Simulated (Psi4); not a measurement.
# DLPNO-MP2/6-31+G(d,p) (density fitting, density fitting for correlation, Cartesian functions, pno convergence loose) run of C9H6N2 (SMILES C=N/C(C#CC)=C\C#CC#N)

What is the energy change on altering one bond length of C9H6N2 at DLPNO-MP2/6-31+G** (density fitting, density fitting for correlation, Cartesian functions, pno convergence loose)? 

The calculation is run with Psi4 1.11.

## Step 1: The structure to begin with

The species is C9H6N2 (17 atoms), typed as a singlet with charge 0. SMILES: `C=N/C(C#CC)=C\C#CC#N`. Geometry: relaxed at GFN2-xTB.

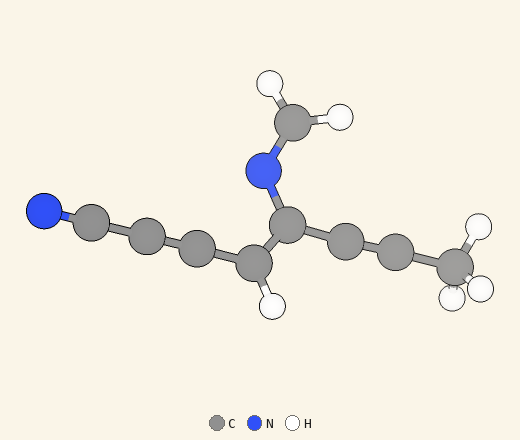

The structure, seen from a chosen angle (carbon grey, nitrogen blue, hydrogen white).

## Step 2: The energy at DLPNO-MP2/6-31+G(d,p) (density fitting, density fitting for correlation, Cartesian functions, pno convergence loose)

File job.dat:

```
memory 3300 MB

molecule {
  0 1
  C
  N 1 1.255186
  C 2 1.37929 1 124.58361
  C 3 1.415196 2 119.30861 1 -39.5309
  C 4 1.204656 2 146.11828 1 -31.12504
  C 5 1.441746 2 159.42529 1 -30.75584
  C 3 1.36174 2 119.84155 1 144.04333
  C 7 1.386955 3 122.78658 2 -4.2077
  C 8 1.216625 3 152.16467 7 -179.60329
  C 9 1.354526 3 161.46167 7 179.8328
  N 10 1.151972 2 150.11577 1 41.90375
  H 1 1.093626 2 124.74611 3 -4.90514
  H 1 1.080271 12 117.38771 2 178.51676
  H 6 1.089748 5 110.14874 12 -11.22333
  H 6 1.090082 14 108.91016 5 120.39982
  H 6 1.089956 14 109.11828 15 118.67347
  H 7 1.081395 3 119.77831 2 178.17204
  symmetry c1
}

set {
  reference rhf
  freeze_core true
  pno_convergence loose
  scf_type df
}

e = energy('dlpno-mp2/6-31+G**')
```

On the command line:

```bash
$ psi4 -i job.dat -o job.out -n 1
```

job.out (excerpt; [...] marks lines left out):

```text
[...]
  Running in c1 symmetry.
[...]
  Nuclear repulsion =  450.882901995266195
[...]
  Multiplicity = 1
[...]
  Nalpha       = 37
  Nbeta        = 37
[...]
    Number of basis functions: 239
[...]
   @DF-RHF iter   1:  -452.82616781172152   -1.78010e+00   2.49217e-03 DIIS/ADIIS
[...]
  @LMP2 iter   6:  -1.487602883108 -1.096e-07  7.373e-07
[...]
```

Run time: 26 s. Hardware: 1 thread of Intel Xeon Platinum 8488C (Sapphire Rapids), shared host; peak memory 0.89 GiB.

## Step 3: The distorted shape, same level

File job.py:

```python
import psi4

psi4.set_memory('3300 MB')
psi4.set_num_threads(1)
psi4.core.set_output_file('run.log', False)

molecule = psi4.geometry("""
0 1
C     -0.163813     2.370236     0.040664
N     -0.645403     1.296956    -0.397096
C     -0.149983     0.042076    -0.110256
C      1.250477    -0.153284    -0.052576
C      2.451537    -0.236304    -0.010626
C      3.883887    -0.389074     0.049924
C     -1.006043    -1.006024     0.041344
C     -2.384893    -0.861004     0.004104
C     -3.595423    -0.744524    -0.030906
C     -4.943323    -0.615434    -0.066156
N     -6.089823    -0.505964    -0.090536
H      0.656567     2.437376     0.760724
H     -0.604133     3.296456    -0.298776
H      4.310940     0.482510     0.191120
H      4.248747    -0.813884    -0.885326
H      4.154527    -1.055994     0.868444
H     -0.614853    -1.995044     0.236854
symmetry c1
""")

psi4.set_options({
    'reference': 'rhf',
    'freeze_core': 'true',
    'pno_convergence': 'loose',
    'scf_type': 'df',
})

e_tot, wfn = psi4.energy("dlpno-mp2/6-31+G**", return_wfn=True)
print('E =', round(e_tot, 9))
```

On the command line:

```bash
$ python job.py
```

run.log (excerpt; [...] marks lines left out):

```text
[...]
  Running in c1 symmetry.
[...]
  Nuclear repulsion =  451.356429315887112
[...]
  Multiplicity = 1
[...]
  Nalpha       = 37
  Nbeta        = 37
[...]
    Number of basis functions: 239
[...]
   @DF-RHF iter   1:  -452.81869887880146   -1.71945e+00   2.49819e-03 DIIS/ADIIS
[...]
  @LMP2 iter   6:  -1.486902285007 -1.095e-07  7.357e-07
[...]
```

On the terminal:

```text
E = -454.530829688
```

Wall time 25 s (1 thread of Intel Xeon Platinum 8488C (Sapphire Rapids), shared host); peak memory 0.88 GiB.

## Step 4: Outcome

Level: DLPNO-MP2/6-31+G** (density fitting, density fitting for correlation, Cartesian functions, pno convergence loose), 11 core orbitals frozen.

```
                                                          quantity          value
                                         first shape: total energy  -454.54017 Eh
                  first shape: HOMO energy (Hartree–Fock orbitals)       -8.67 eV
                  first shape: LUMO energy (Hartree–Fock orbitals)        0.73 eV
                first shape: HOMO–LUMO gap (Hartree–Fock orbitals)        9.39 eV
         first shape: correlation energy (11 core orbitals frozen)    -1488.9 mEh
                                     distorted shape: total energy  -454.53083 Eh
              distorted shape: HOMO energy (Hartree–Fock orbitals)       -8.66 eV
              distorted shape: LUMO energy (Hartree–Fock orbitals)        0.73 eV
            distorted shape: HOMO–LUMO gap (Hartree–Fock orbitals)        9.40 eV
     distorted shape: correlation energy (11 core orbitals frozen)    -1488.2 mEh
energy change with the C6–H14 bond shortened from 1.090 to 0.981 Å       0.254 eV
```

**Reading.** With the C6–H14 bond shortened from 1.090 to 0.981 Å the energy rises by 0.25 eV (24.5 kJ/mol). The first shape isn't relaxed at this level, so the change isn't measured from a minimum.
